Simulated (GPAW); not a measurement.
# SbI3 monolayer: dipole along the normal against field, fitted and tested on a withheld row

System: SbI3 monolayer, 6 I and 2 Sb in the cell. Cell as run: a = 7.661, b = 7.661, c = 19.581 Å, angles 90.0, 90.0, 120.0°, 8 atoms. From the study “Screening of a field by SbI3 monolayer”.

Method: GPAW, PAW setups; layer in a repeated cell with vacuum, relaxation of atoms and in-plane cell; induced dipole against applied field (GPAW 26.7.0). Settings shared by all rows: cutoff 400 eV. The levels nearest the Fermi level on the mesh lie 2.24 eV apart, so the slab is gapped there: the smearing puts the Fermi level inside the gap, and from either face the ionisation energy is the work function plus 1.2 eV. Both are Kohn-Sham levels on the mesh, and semilocal gaps are too small, so the affinity tends to come out too large and the ionisation energy too small. The layer's cell and atoms come from the relaxation; spin-orbit coupling and temperature are left out.

The table, with one value held back:

| field (V/Å) | dipole along the normal (e·Å) |
| --- | --- |
| -0.2 | -0.3170 |
| -0.1 | -0.1585 |
| -0.05 | -0.0792 |
| 0 | -0.0009 |
| 0.05 | ? |
| 0.1 | 0.1585 |
| 0.2 | 0.3170 |
| 0.3 | 0.4756 |

Fit the rows given and predict the dipole along the normal at field = 0.05 V/Å.

**Law.** In a weak field the induced dipole is proportional to the field, so the points should lie on a straight line whose intercept is the permanent dipole. In symbols, p = c0 + c1 F, with dipole along the normal in e·Å.

**Fit.** Least squares on 7 rows: the means are 0.0357143 for F and 0.0565 for the value; the sums about the means are Sxx = 0.183571 and Sxy = 0.291015. So c1 = Sxy/Sxx = 1.5853 and c0 = 0.0565 − c1 × 0.0357143 = -1.1770e-4.

```csv
field (V/Å),computed,fit,computed − fit
-0.2,-0.3170,-0.31718,0.00018
-0.1,-0.1585,-0.15865,0.00015
-0.05,-0.0792,-0.07938,0.00018
0,-0.0009,-0.00012,-0.00078
0.1,0.1585,0.15841,0.00009
0.2,0.3170,0.31694,0.00006
0.3,0.4756,0.47547,0.00013
```

The slope, 1.59 e Å²/V, is the response of the cell; times 14.40 eV Å it is a polarisability volume α of 22.8 Å³. Over the cell's area of 50.82 Å², 4πα/A = 5.64 Å, which in a slab model is d (1 − 1/ε).

**Prediction.** At field = 0.05 V/Å the law predicts 0.07915 e·Å. The computed value is 0.0792 e·Å, within one unit of its last digit of the prediction. The row lies between fitted rows, so this is an interpolation. The miss is of the size of the rounding of the printed values.

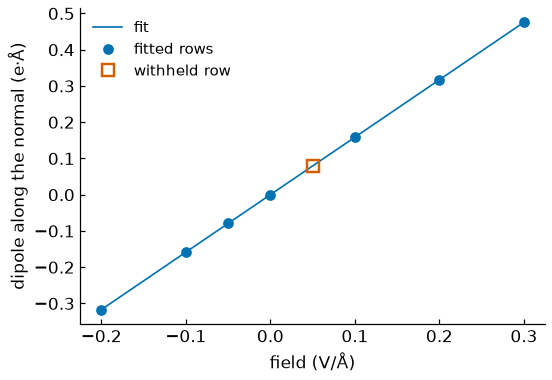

The rows, the fitted law and the withheld row.

Measured cost of this study's runs, whether or not they are used above (GPAW, whole script, PBE, SbI3, 8 atoms, k-mesh 6×6, cutoff 400 eV): 8 runs, 2.2 to 5.9 min each, on 1 thread of Arm Neoverse V2, shared host.

[Logs are printed without paths, hosts, clocks, repeated set-up lines and the standing remarks that a program may print on its own settings, such as how far it seeks lower states.]

[Hosts, paths, dates, database ids (printed as entryN), source tags and the programs' standing remarks are cut or masked in the printed files.]
